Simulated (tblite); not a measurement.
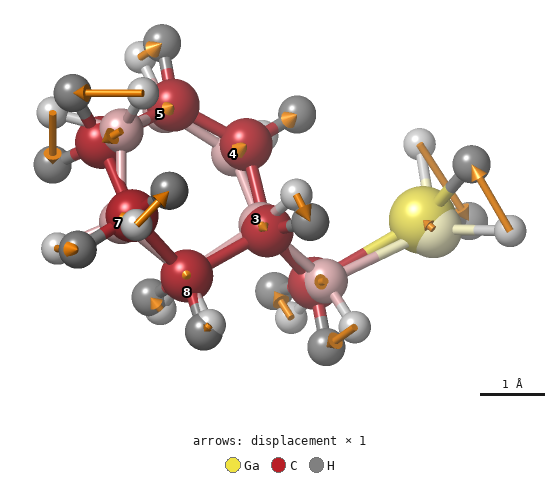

This is a relaxation of C₇H₁₃Ga. The starting structure is drawn faded, the final one solid; orange arrows show the displacements, at their true length. The two geometries are superimposed by the best rigid fit.

Style: ball-and-stick. Shown at a tilt.

All numbers below come from GFN2-xTB geometry optimisation, gas phase (tblite). 

Q: Which element moves most?

A: Hydrogen: up to 1.52 Å, against 0.50 Å for carbon.

Q: What happened in the run?

A: After 162 geometry steps the energy has fallen by 0.922 eV. The largest move after the best rigid fit is that of an H atom, 1.52 Å. Largest moves by element: H 1.52 Å, C 0.50 Å, Ga 0.23 Å. Among the contacts that change: Ga–H 1.675 → 1.587 Å, Ga–H 1.539 → 1.586 Å, C–C 1.482 → 1.526 Å, C–H 1.129 → 1.092 Å. Bond angles that change, for instance: Ga–C–H 96.5° → 112.8°, C–Ga–H 114.1° → 126.1°, C–C–H 125.9° → 114.7°. Among other motions, torsion angles change about C–C by about 60°, C–C by about 45°, C–C by about 40°. The run took 1.4 s on 1 thread of Arm Neoverse V1, with other jobs on the host.
